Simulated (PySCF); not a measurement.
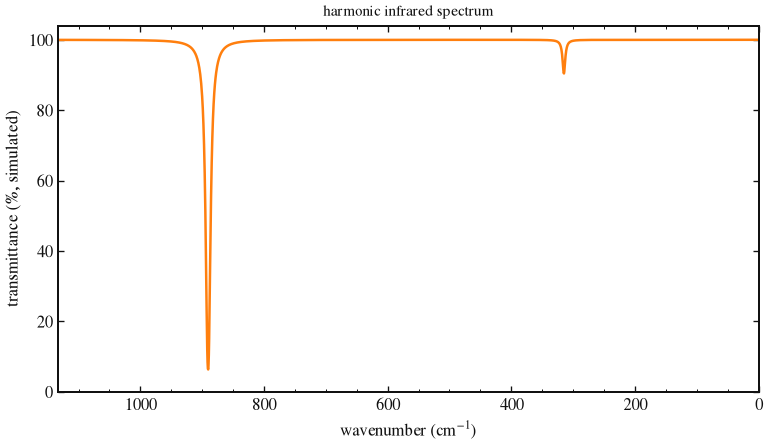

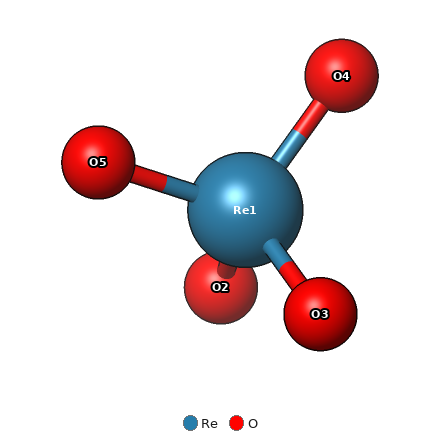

Infrared spectrum of ReO₄⁻, singlet (point group Td). Unscaled harmonic wavenumbers and double-harmonic intensities, PBE/def2-SVPD (ECP) with PySCF, isolated molecule. The structure is the lowest point that the starts tried gave, with the shape that electron-pair counting expects. Degenerate modes count as one line, with their intensities summed. Lorentzian lines of 5 cm⁻¹ full width. Close modes add up in the curve.

**Which modes are missing from the spectrum (below 0.05 km/mol)?**

321.6 cm⁻¹ (e) and 933.0 cm⁻¹ (a1).

**List the modes.**

| cm⁻¹ | km/mol | symmetry |
| --- | --- | --- |
| 314.9 | 25.3 | t2 (×3) |
| 321.6 | 0.0 | e (×2) |
| 890.4 | 694.9 | t2 (×3) |
| 933.0 | 0.0 | a1 |

Known limits of this run: closed-shell stability not tested; spin-orbit coupling is left out, and with Re it can shift these values; double-zeta basis on some or all atoms.

Run time: one of the runs behind this, made with PySCF (5 atoms in its input), took 26 s on 4 threads of Arm Neoverse V1. The host was shared, so the time is rough.
